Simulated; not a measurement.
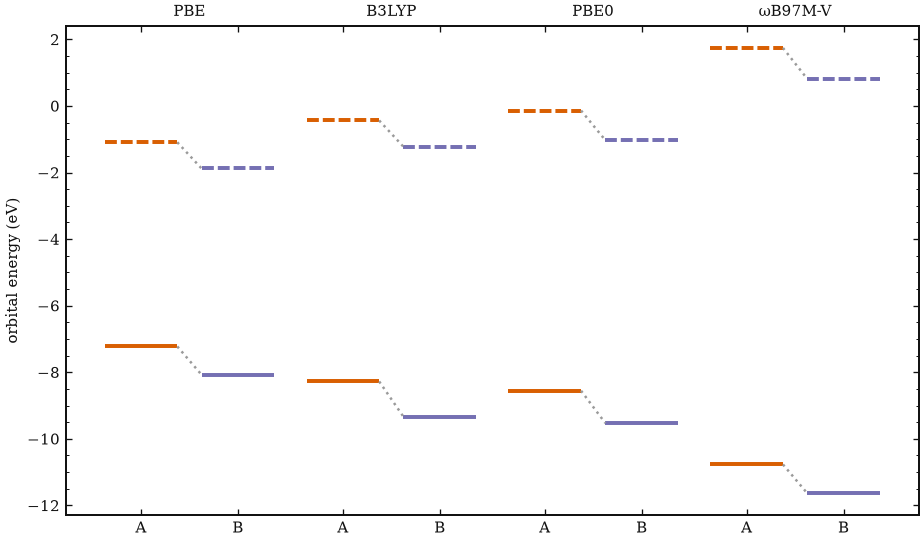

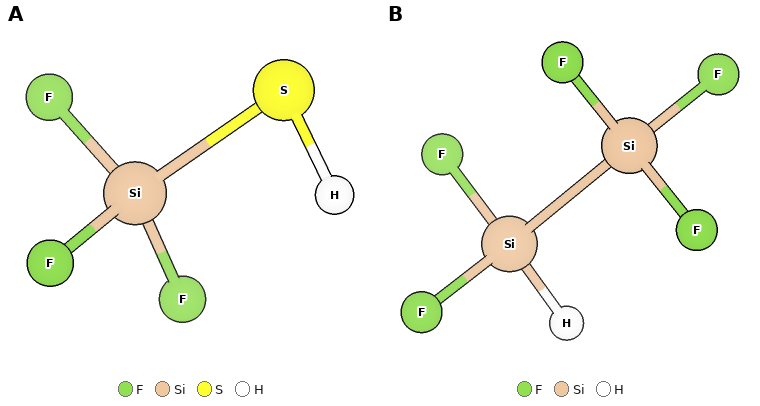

One change: A, SiHSF₃ (SMILES F[Si](F)(F)S), becomes B, Si₂HF₅ (SMILES F[SiH](F)[Si](F)(F)F). SH on Si is replaced by SiHF₂ (bound through Si). HOMO (solid) and LUMO (dashed) computed in def2-TZVPP at PBE0-D4/def2-TZVP geometries, both minima by their frequencies, gas phase. Empty levels above zero depend strongly on the basis.

**What does the change do to HOMO and LUMO?**

PBE: the HOMO falls by 0.85 eV, the LUMO falls by 0.79 eV, and the separation goes from 6.13 to 6.20 eV. B3LYP: the HOMO falls by 1.06 eV, the LUMO falls by 0.79 eV, and the separation goes from 7.84 to 8.11 eV. PBE0: the HOMO falls by 0.97 eV, the LUMO falls by 0.89 eV, and the separation goes from 8.42 to 8.50 eV. ωB97M-V: the HOMO falls by 0.86 eV, the LUMO falls by 0.93 eV, and the separation goes from 12.51 to 12.45 eV.

**Do the functionals agree on the effect?**

They agree on the direction for both levels; the HOMO shift lies between −1.06 and −0.85 eV and the LUMO shift between −0.93 and −0.79 eV, while the separations themselves differ by up to 6.4 eV between functionals.
